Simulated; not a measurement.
## Molecular dynamics of SiNH5SF2 (part 1 of 3)

System: SiNH5SF2.
Method: RKS PBE-D4/def2-SVP.

It belongs to a series of runs on one base structure; here: dynamics from the highest image of the converged band.

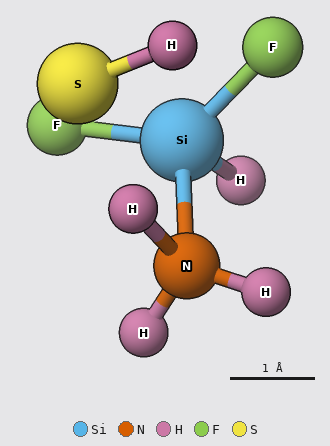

*The structure as given in the input (ball-and-stick view, seen at an oblique angle).*

Bond lengths as drawn: F–Si 1.64 Å, H–N 1.03 to 1.31 Å, H–S 1.36 Å, H–Si 1.50 Å and N–Si 1.86 Å.

## Input
```yaml
crystal:
  periodic: [false, false, false]
  atoms:
    - { symbol: Si, position_ang: [0.077432, -0.073694, 0.162218] }
    - { symbol: "N", position_ang: [0.08966, -0.231241, 2.017833] }
    - { symbol: H, position_ang: [-0.843983, -0.349839, 2.438057] }
    - { symbol: H, position_ang: [0.556525, 0.559736, 2.487983] }
    - { symbol: F, position_ang: [1.516001, 0.497397, -0.365283] }
    - { symbol: H, position_ang: [-0.748864, 1.16506, -0.038894] }
    - { symbol: F, position_ang: [-0.947443, -1.157784, -0.514126] }
    - { symbol: S, position_ang: [1.540799, -2.236485, 0.69778] }
    - { symbol: H, position_ang: [0.466128, -3.071549, 0.642555] }
    - { symbol: H, position_ang: [0.826143, -1.303199, 1.878878] }
basis:
  gaussian: { orbitals: def2-SVP }
hamiltonian:
  xc: pbe
  dispersion: d4
md:
  timestep: 0.5
  n_steps: 200
  ensemble: nve
  temperature: 300.0
  initial_velocities: maxwell_boltzmann
  seed: 5287
```

Launched with:
```bash
dft run input.yaml --threads 2 --pin off --max-ram 3072MiB --backend cpu --events-out ev --progress --plain --runs-dir out
```

## Log
```
Engine: dft, x86_64-unknown-linux-gnu
Functional definition: PBE
  parameter kappa = 0.804
  parameter beta = 0.06672455060314922
  exchange = pbe_x(kappa = kappa, mu = beta*pi^2/3)
  correlation = pbe_c(beta = beta)
1159 factors; their error is unknown
mean field evaluation 1: about -25686.5109 eV, gradient 6.5e1 eV
mean field evaluation 2: about -25668.6228 eV, gradient 1.1e2 eV
mean field evaluation 4: about -25694.0537 eV, gradient 5.8e0 eV
mean field evaluation 8: about -25694.1656 eV, gradient 1.6e-1 eV
mean field evaluation 16: about -25694.0855 eV, gradient 4.6e-4 eV
mean field -25694.08545600 eV, -944.2402244313 hartree, gradient 2.3e-5 eV, S^2 0.000000; 0 other end points of the search recorded, 0 dependent functions left out
the calculation of the forces begins
reference -25694.08548778 eV, -944.2402255993 hartree; 30, 30 occupied and 73, 73 virtual orbitals, 1159 factors
md step     0: t =     0.00 fs  T =   300.0 K  F+E_penalty+E_count = -25694.31244464 eV  E_kin = 0.310224 eV  conserved = -25694.00222065 eV  (29 SCF iters)
these checks for a lower state are left out or cut short: starts, cluster_reference, orbital_swaps, neighbouring_geometries, increment
1159 factors; their error is unknown
mean field -25694.08311543 eV, -944.2401384171 hartree, gradient 8.8e-6 eV, S^2 0.000000; 0 other end points of the search recorded, 0 dependent functions left out
the calculation of the forces begins
reference -25694.08314723 eV, -944.2401395855 hartree; 30, 30 occupied and 73, 73 virtual orbitals, 1159 factors
md step     1: t =     0.50 fs  T =   297.8 K  F+E_penalty+E_count = -25694.31012570 eV  E_kin = 0.307936 eV  conserved = -25694.00218952 eV  (31 SCF iters)
[... from here on the SCF iterations and repeated set-up lines of each step are left out, up to the last step ...]
md step     2: t =     1.00 fs  T =   291.0 K  F+E_penalty+E_count = -25694.30302896 eV  E_kin = 0.300919 eV  conserved = -25694.00211016 eV  (31 SCF iters)
md step     3: t =     1.50 fs  T =   280.8 K  F+E_penalty+E_count = -25694.29240501 eV  E_kin = 0.290393 eV  conserved = -25694.00201194 eV  (32 SCF iters)
md step     4: t =     2.00 fs  T =   268.7 K  F+E_penalty+E_count = -25694.27980999 eV  E_kin = 0.277885 eV  conserved = -25694.00192497 eV  (32 SCF iters)
md step     5: t =     2.50 fs  T =   256.0 K  F+E_penalty+E_count = -25694.26663201 eV  E_kin = 0.264761 eV  conserved = -25694.00187120 eV  (31 SCF iters)
md step     6: t =     3.00 fs  T =   243.6 K  F+E_penalty+E_count = -25694.25373849 eV  E_kin = 0.251878 eV  conserved = -25694.00186077 eV  (31 SCF iters)
md step     7: t =     3.50 fs  T =   231.5 K  F+E_penalty+E_count = -25694.24131296 eV  E_kin = 0.239423 eV  conserved = -25694.00189032 eV  (32 SCF iters)
md step     8: t =     4.00 fs  T =   219.5 K  F+E_penalty+E_count = -25694.22891013 eV  E_kin = 0.226967 eV  conserved = -25694.00194340 eV  (31 SCF iters)
md step     9: t =     4.50 fs  T =   206.7 K  F+E_penalty+E_count = -25694.21572293 eV  E_kin = 0.213730 eV  conserved = -25694.00199305 eV  (31 SCF iters)
md step    10: t =     5.00 fs  T =   192.4 K  F+E_penalty+E_count = -25694.20101190 eV  E_kin = 0.199003 eV  conserved = -25694.00200847 eV  (31 SCF iters)
md step    11: t =     5.50 fs  T =   176.6 K  F+E_penalty+E_count = -25694.18458207 eV  E_kin = 0.182614 eV  conserved = -25694.00196772 eV  (31 SCF iters)
md step    12: t =     6.00 fs  T =   159.8 K  F+E_penalty+E_count = -25694.16711796 eV  E_kin = 0.165249 eV  conserved = -25694.00186945 eV  (31 SCF iters)
md step    13: t =     6.50 fs  T =   143.5 K  F+E_penalty+E_count = -25694.15018158 eV  E_kin = 0.148440 eV  conserved = -25694.00174195 eV  (32 SCF iters)
md step    14: t =     7.00 fs  T =   129.7 K  F+E_penalty+E_count = -25694.13577168 eV  E_kin = 0.134139 eV  conserved = -25694.00163263 eV  (32 SCF iters)
md step    15: t =     7.50 fs  T =   119.9 K  F+E_penalty+E_count = -25694.12559271 eV  E_kin = 0.124007 eV  conserved = -25694.00158571 eV  (32 SCF iters)
md step    16: t =     8.00 fs  T =   114.9 K  F+E_penalty+E_count = -25694.12039098 eV  E_kin = 0.118777 eV  conserved = -25694.00161360 eV  (32 SCF iters)
md step    17: t =     8.50 fs  T =   114.2 K  F+E_penalty+E_count = -25694.11974999 eV  E_kin = 0.118057 eV  conserved = -25694.00169307 eV  (32 SCF iters)
md step    18: t =     9.00 fs  T =   116.7 K  F+E_penalty+E_count = -25694.12244678 eV  E_kin = 0.120668 eV  conserved = -25694.00177869 eV  (29 SCF iters)
md step    19: t =     9.50 fs  T =   121.2 K  F+E_penalty+E_count = -25694.12714227 eV  E_kin = 0.125312 eV  conserved = -25694.00183042 eV  (32 SCF iters)
md step    20: t =    10.00 fs  T =   126.8 K  F+E_penalty+E_count = -25694.13300212 eV  E_kin = 0.131170 eV  conserved = -25694.00183194 eV  (31 SCF iters)
md step    21: t =    10.50 fs  T =   133.6 K  F+E_penalty+E_count = -25694.13996444 eV  E_kin = 0.138172 eV  conserved = -25694.00179242 eV  (32 SCF iters)
md step    22: t =    11.00 fs  T =   142.0 K  F+E_penalty+E_count = -25694.14861392 eV  E_kin = 0.146877 eV  conserved = -25694.00173657 eV  (31 SCF iters)
md step    23: t =    11.50 fs  T =   152.9 K  F+E_penalty+E_count = -25694.15980455 eV  E_kin = 0.158112 eV  conserved = -25694.00169240 eV  (31 SCF iters)
md step    24: t =    12.00 fs  T =   166.9 K  F+E_penalty+E_count = -25694.17422056 eV  E_kin = 0.172539 eV  conserved = -25694.00168187 eV  (31 SCF iters)
md step    25: t =    12.50 fs  T =   184.0 K  F+E_penalty+E_count = -25694.19202424 eV  E_kin = 0.190308 eV  conserved = -25694.00171635 eV  (31 SCF iters)
md step    26: t =    13.00 fs  T =   203.9 K  F+E_penalty+E_count = -25694.21267240 eV  E_kin = 0.210878 eV  conserved = -25694.00179481 eV  (31 SCF iters)
md step    27: t =    13.50 fs  T =   225.4 K  F+E_penalty+E_count = -25694.23493442 eV  E_kin = 0.233031 eV  conserved = -25694.00190364 eV  (31 SCF iters)
md step    28: t =    14.00 fs  T =   246.7 K  F+E_penalty+E_count = -25694.25711310 eV  E_kin = 0.255094 eV  conserved = -25694.00201866 eV  (31 SCF iters)
md step    29: t =    14.50 fs  T =   266.2 K  F+E_penalty+E_count = -25694.27743340 eV  E_kin = 0.275323 eV  conserved = -25694.00211024 eV  (31 SCF iters)
md step    30: t =    15.00 fs  T =   282.7 K  F+E_penalty+E_count = -25694.29451156 eV  E_kin = 0.292359 eV  conserved = -25694.00215244 eV  (31 SCF iters)
md step    31: t =    15.50 fs  T =   295.5 K  F+E_penalty+E_count = -25694.30775164 eV  E_kin = 0.305617 eV  conserved = -25694.00213495 eV  (30 SCF iters)
md step    32: t =    16.00 fs  T =   305.0 K  F+E_penalty+E_count = -25694.31748390 eV  E_kin = 0.315409 eV  conserved = -25694.00207459 eV  (30 SCF iters)
md step    33: t =    16.50 fs  T =   312.1 K  F+E_penalty+E_count = -25694.32470863 eV  E_kin = 0.322701 eV  conserved = -25694.00200761 eV  (30 SCF iters)
md step    34: t =    17.00 fs  T =   317.7 K  F+E_penalty+E_count = -25694.33052264 eV  E_kin = 0.328548 eV  conserved = -25694.00197423 eV  (30 SCF iters)
md step    35: t =    17.50 fs  T =   322.5 K  F+E_penalty+E_count = -25694.33550647 eV  E_kin = 0.333514 eV  conserved = -25694.00199249 eV  (30 SCF iters)
md step    36: t =    18.00 fs  T =   326.3 K  F+E_penalty+E_count = -25694.33944717 eV  E_kin = 0.337400 eV  conserved = -25694.00204755 eV  (30 SCF iters)
md step    37: t =    18.50 fs  T =   328.3 K  F+E_penalty+E_count = -25694.34156489 eV  E_kin = 0.339465 eV  conserved = -25694.00209949 eV  (29 SCF iters)
md step    38: t =    19.00 fs  T =   327.8 K  F+E_penalty+E_count = -25694.34109147 eV  E_kin = 0.338978 eV  conserved = -25694.00211386 eV  (29 SCF iters)
md step    39: t =    19.50 fs  T =   324.7 K  F+E_penalty+E_count = -25694.33780382 eV  E_kin = 0.335725 eV  conserved = -25694.00207910 eV  (29 SCF iters)
md step    40: t =    20.00 fs  T =   319.3 K  F+E_penalty+E_count = -25694.33221237 eV  E_kin = 0.330201 eV  conserved = -25694.00201100 eV  (30 SCF iters)
md step    41: t =    20.50 fs  T =   312.7 K  F+E_penalty+E_count = -25694.32534435 eV  E_kin = 0.323405 eV  conserved = -25694.00193902 eV  (28 SCF iters)
md step    42: t =    21.00 fs  T =   306.0 K  F+E_penalty+E_count = -25694.31830680 eV  E_kin = 0.316417 eV  conserved = -25694.00188989 eV  (29 SCF iters)
md step    43: t =    21.50 fs  T =   299.8 K  F+E_penalty+E_count = -25694.31187872 eV  E_kin = 0.310003 eV  conserved = -25694.00187620 eV  (30 SCF iters)
md step    44: t =    22.00 fs  T =   294.4 K  F+E_penalty+E_count = -25694.30630412 eV  E_kin = 0.304409 eV  conserved = -25694.00189552 eV  (30 SCF iters)
md step    45: t =    22.50 fs  T =   289.5 K  F+E_penalty+E_count = -25694.30131596 eV  E_kin = 0.299380 eV  conserved = -25694.00193554 eV  (30 SCF iters)
md step    46: t =    23.00 fs  T =   284.6 K  F+E_penalty+E_count = -25694.29632483 eV  E_kin = 0.294347 eV  conserved = -25694.00197761 eV  (30 SCF iters)
md step    47: t =    23.50 fs  T =   279.2 K  F+E_penalty+E_count = -25694.29069558 eV  E_kin = 0.288691 eV  conserved = -25694.00200423 eV  (30 SCF iters)
md step    48: t =    24.00 fs  T =   272.7 K  F+E_penalty+E_count = -25694.28403968 eV  E_kin = 0.282041 eV  conserved = -25694.00199830 eV  (31 SCF iters)
md step    49: t =    24.50 fs  T =   265.5 K  F+E_penalty+E_count = -25694.27649010 eV  E_kin = 0.274543 eV  conserved = -25694.00194756 eV  (31 SCF iters)
md step    50: t =    25.00 fs  T =   258.2 K  F+E_penalty+E_count = -25694.26888807 eV  E_kin = 0.267037 eV  conserved = -25694.00185126 eV  (31 SCF iters)
md step    51: t =    25.50 fs  T =   252.4 K  F+E_penalty+E_count = -25694.26277725 eV  E_kin = 0.261049 eV  conserved = -25694.00172826 eV  (30 SCF iters)
md step    52: t =    26.00 fs  T =   250.0 K  F+E_penalty+E_count = -25694.26009958 eV  E_kin = 0.258483 eV  conserved = -25694.00161635 eV  (30 SCF iters)
md step    53: t =    26.50 fs  T =   252.4 K  F+E_penalty+E_count = -25694.26260020 eV  E_kin = 0.261039 eV  conserved = -25694.00156114 eV  (29 SCF iters)
md step    54: t =    27.00 fs  T =   260.6 K  F+E_penalty+E_count = -25694.27112615 eV  E_kin = 0.269531 eV  conserved = -25694.00159502 eV  (29 SCF iters)
md step    55: t =    27.50 fs  T =   274.1 K  F+E_penalty+E_count = -25694.28514298 eV  E_kin = 0.283425 eV  conserved = -25694.00171770 eV  (29 SCF iters)
md step    56: t =    28.00 fs  T =   290.9 K  F+E_penalty+E_count = -25694.30275206 eV  E_kin = 0.300859 eV  conserved = -25694.00189317 eV  (29 SCF iters)
md step    57: t =    28.50 fs  T =   308.7 K  F+E_penalty+E_count = -25694.32125804 eV  E_kin = 0.319195 eV  conserved = -25694.00206315 eV  (29 SCF iters)
md step    58: t =    29.00 fs  T =   324.8 K  F+E_penalty+E_count = -25694.33808074 eV  E_kin = 0.335912 eV  conserved = -25694.00216842 eV  (29 SCF iters)
md step    59: t =    29.50 fs  T =   338.0 K  F+E_penalty+E_count = -25694.35167639 eV  E_kin = 0.349508 eV  conserved = -25694.00216876 eV  (30 SCF iters)
md step    60: t =    30.00 fs  T =   348.2 K  F+E_penalty+E_count = -25694.36214656 eV  E_kin = 0.360087 eV  conserved = -25694.00205999 eV  (30 SCF iters)
md step    61: t =    30.50 fs  T =   357.2 K  F+E_penalty+E_count = -25694.37128063 eV  E_kin = 0.369400 eV  conserved = -25694.00188067 eV  (30 SCF iters)
md step    62: t =    31.00 fs  T =   367.7 K  F+E_penalty+E_count = -25694.38191766 eV  E_kin = 0.380209 eV  conserved = -25694.00170892 eV  (30 SCF iters)
md step    63: t =    31.50 fs  T =   382.1 K  F+E_penalty+E_count = -25694.39673944 eV  E_kin = 0.395111 eV  conserved = -25694.00162836 eV  (30 SCF iters)
md step    64: t =    32.00 fs  T =   401.6 K  F+E_penalty+E_count = -25694.41697853 eV  E_kin = 0.415289 eV  conserved = -25694.00168940 eV  (30 SCF iters)
md step    65: t =    32.50 fs  T =   425.3 K  F+E_penalty+E_count = -25694.44167786 eV  E_kin = 0.439803 eV  conserved = -25694.00187446 eV  (30 SCF iters)
md step    66: t =    33.00 fs  T =   450.5 K  F+E_penalty+E_count = -25694.46795376 eV  E_kin = 0.465844 eV  conserved = -25694.00210991 eV  (30 SCF iters)
md step    67: t =    33.50 fs  T =   473.7 K  F+E_penalty+E_count = -25694.49212468 eV  E_kin = 0.489820 eV  conserved = -25694.00230427 eV  (30 SCF iters, 3 dispersion substeps)
md step    68: t =    34.00 fs  T =   492.0 K  F+E_penalty+E_count = -25694.51112381 eV  E_kin = 0.508733 eV  conserved = -25694.00239079 eV  (30 SCF iters, 3 dispersion substeps)
md step    69: t =    34.50 fs  T =   504.0 K  F+E_penalty+E_count = -25694.52355116 eV  E_kin = 0.521201 eV  conserved = -25694.00234975 eV  (30 SCF iters, 3 dispersion substeps)
md step    70: t =    35.00 fs  T =   510.4 K  F+E_penalty+E_count = -25694.53000376 eV  E_kin = 0.527796 eV  conserved = -25694.00220820 eV  (30 SCF iters, 3 dispersion substeps)
md step    71: t =    35.50 fs  T =   513.1 K  F+E_penalty+E_count = -25694.53266194 eV  E_kin = 0.530635 eV  conserved = -25694.00202723 eV  (30 SCF iters, 3 dispersion substeps)
md step    72: t =    36.00 fs  T =   514.9 K  F+E_penalty+E_count = -25694.53434219 eV  E_kin = 0.532464 eV  conserved = -25694.00187800 eV  (30 SCF iters, 3 dispersion substeps)
md step    73: t =    36.50 fs  T =   517.9 K  F+E_penalty+E_count = -25694.53738422 eV  E_kin = 0.535568 eV  conserved = -25694.00181577 eV  (30 SCF iters, 3 dispersion substeps)
md step    74: t =    37.00 fs  T =   523.1 K  F+E_penalty+E_count = -25694.54278480 eV  E_kin = 0.540925 eV  conserved = -25694.00186011 eV  (30 SCF iters, 3 dispersion substeps)
md step    75: t =    37.50 fs  T =   529.8 K  F+E_penalty+E_count = -25694.54988745 eV  E_kin = 0.547898 eV  conserved = -25694.00198952 eV  (29 SCF iters, 3 dispersion substeps)
md step    76: t =    38.00 fs  T =   536.3 K  F+E_penalty+E_count = -25694.55669450 eV  E_kin = 0.554537 eV  conserved = -25694.00215792 eV  (29 SCF iters, 3 dispersion substeps)
md step    77: t =    38.50 fs  T =   539.9 K  F+E_penalty+E_count = -25694.56059924 eV  E_kin = 0.558289 eV  conserved = -25694.00231037 eV  (29 SCF iters, 3 dispersion substeps)
md step    78: t =    39.00 fs  T =   538.5 K  F+E_penalty+E_count = -25694.55926752 eV  E_kin = 0.556871 eV  conserved = -25694.00239644 eV  (29 SCF iters, 3 dispersion substeps)
md step    79: t =    39.50 fs  T =   531.0 K  F+E_penalty+E_count = -25694.55145042 eV  E_kin = 0.549073 eV  conserved = -25694.00237775 eV  (30 SCF iters, 3 dispersion substeps)
md step    80: t =    40.00 fs  T =   517.7 K  F+E_penalty+E_count = -25694.53758201 eV  E_kin = 0.535343 eV  conserved = -25694.00223942 eV  (31 SCF iters, 3 dispersion substeps)
md step    81: t =    40.50 fs  T =   500.9 K  F+E_penalty+E_count = -25694.51997154 eV  E_kin = 0.517964 eV  conserved = -25694.00200800 eV  (30 SCF iters, 3 dispersion substeps)
md step    82: t =    41.00 fs  T =   484.1 K  F+E_penalty+E_count = -25694.50233229 eV  E_kin = 0.500571 eV  conserved = -25694.00176147 eV  (30 SCF iters, 3 dispersion substeps)
md step    83: t =    41.50 fs  T =   470.9 K  F+E_penalty+E_count = -25694.48853865 eV  E_kin = 0.486931 eV  conserved = -25694.00160754 eV  (30 SCF iters, 3 dispersion substeps)
md step    84: t =    42.00 fs  T =   463.6 K  F+E_penalty+E_count = -25694.48098065 eV  E_kin = 0.479355 eV  conserved = -25694.00162545 eV  (30 SCF iters, 3 dispersion substeps)
md step    85: t =    42.50 fs  T =   461.8 K  F+E_penalty+E_count = -25694.47938883 eV  E_kin = 0.477580 eV  conserved = -25694.00180897 eV  (30 SCF iters, 3 dispersion substeps)
md step    86: t =    43.00 fs  T =   463.1 K  F+E_penalty+E_count = -25694.48095129 eV  E_kin = 0.478889 eV  conserved = -25694.00206203 eV  (30 SCF iters, 3 dispersion substeps)
md step    87: t =    43.50 fs  T =   463.7 K  F+E_penalty+E_count = -25694.48177438 eV  E_kin = 0.479519 eV  conserved = -25694.00225553 eV  (30 SCF iters, 3 dispersion substeps)
md step    88: t =    44.00 fs  T =   460.8 K  F+E_penalty+E_count = -25694.47885164 eV  E_kin = 0.476552 eV  conserved = -25694.00229977 eV  (30 SCF iters, 3 dispersion substeps)
md step    89: t =    44.50 fs  T =   453.8 K  F+E_penalty+E_count = -25694.47145384 eV  E_kin = 0.469269 eV  conserved = -25694.00218452 eV  (30 SCF iters, 3 dispersion substeps)
md step    90: t =    45.00 fs  T =   444.2 K  F+E_penalty+E_count = -25694.46131764 eV  E_kin = 0.459346 eV  conserved = -25694.00197164 eV  (30 SCF iters, 3 dispersion substeps)
md step    91: t =    45.50 fs  T =   435.1 K  F+E_penalty+E_count = -25694.45171471 eV  E_kin = 0.449957 eV  conserved = -25694.00175772 eV  (30 SCF iters, 3 dispersion substeps)
md step    92: t =    46.00 fs  T =   429.7 K  F+E_penalty+E_count = -25694.44597002 eV  E_kin = 0.444343 eV  conserved = -25694.00162722 eV  (30 SCF iters, 3 dispersion substeps)
md step    93: t =    46.50 fs  T =   429.9 K  F+E_penalty+E_count = -25694.44613752 eV  E_kin = 0.444516 eV  conserved = -25694.00162131 eV  (30 SCF iters, 3 dispersion substeps)
md step    94: t =    47.00 fs  T =   435.8 K  F+E_penalty+E_count = -25694.45233612 eV  E_kin = 0.450605 eV  conserved = -25694.00173095 eV  (30 SCF iters, 3 dispersion substeps)
md step    95: t =    47.50 fs  T =   445.8 K  F+E_penalty+E_count = -25694.46286325 eV  E_kin = 0.460950 eV  conserved = -25694.00191304 eV  (30 SCF iters, 3 dispersion substeps)
md step    96: t =    48.00 fs  T =   457.2 K  F+E_penalty+E_count = -25694.47485602 eV  E_kin = 0.472742 eV  conserved = -25694.00211353 eV  (30 SCF iters, 3 dispersion substeps)
md step    97: t =    48.50 fs  T =   467.0 K  F+E_penalty+E_count = -25694.48515798 eV  E_kin = 0.482877 eV  conserved = -25694.00228073 eV  (29 SCF iters, 3 dispersion substeps)
md step    98: t =    49.00 fs  T =   472.7 K  F+E_penalty+E_count = -25694.49116335 eV  E_kin = 0.488794 eV  conserved = -25694.00236955 eV  (30 SCF iters, 3 dispersion substeps)
md step    99: t =    49.50 fs  T =   473.1 K  F+E_penalty+E_count = -25694.49154095 eV  E_kin = 0.489192 eV  conserved = -25694.00234934 eV  (30 SCF iters, 3 dispersion substeps)
md step   100: t =    50.00 fs  T =   468.5 K  F+E_penalty+E_count = -25694.48671132 eV  E_kin = 0.484495 eV  conserved = -25694.00221680 eV  (30 SCF iters, 3 dispersion substeps)
md step   101: t =    50.50 fs  T =   461.1 K  F+E_penalty+E_count = -25694.47883394 eV  E_kin = 0.476814 eV  conserved = -25694.00201977 eV  (30 SCF iters, 3 dispersion substeps)
md step   102: t =    51.00 fs  T =   453.7 K  F+E_penalty+E_count = -25694.47101566 eV  E_kin = 0.469160 eV  conserved = -25694.00185523 eV  (30 SCF iters, 3 dispersion substeps)
md step   103: t =    51.50 fs  T =   448.7 K  F+E_penalty+E_count = -25694.46580942 eV  E_kin = 0.463986 eV  conserved = -25694.00182376 eV  (30 SCF iters, 3 dispersion substeps)
md step   104: t =    52.00 fs  T =   446.5 K  F+E_penalty+E_count = -25694.46368944 eV  E_kin = 0.461725 eV  conserved = -25694.00196434 eV  (29 SCF iters, 3 dispersion substeps)
md step   105: t =    52.50 fs  T =   445.1 K  F+E_penalty+E_count = -25694.46249827 eV  E_kin = 0.460284 eV  conserved = -25694.00221466 eV  (29 SCF iters, 3 dispersion substeps)
md step   106: t =    53.00 fs  T =   440.9 K  F+E_penalty+E_count = -25694.45840372 eV  E_kin = 0.455959 eV  conserved = -25694.00244461 eV  (29 SCF iters, 3 dispersion substeps)
md step   107: t =    53.50 fs  T =   430.7 K  F+E_penalty+E_count = -25694.44786854 eV  E_kin = 0.445333 eV  conserved = -25694.00253560 eV  (29 SCF iters, 3 dispersion substeps)
```

Run time: the PBE-D4/def2-SVP dynamics run behind this (10 atoms in its input) took 2.5 min on 2 threads of AMD EPYC 9R45 (Zen 5), with a peak memory of 0.16 GiB. The host was shared with other jobs. The program was a development build.
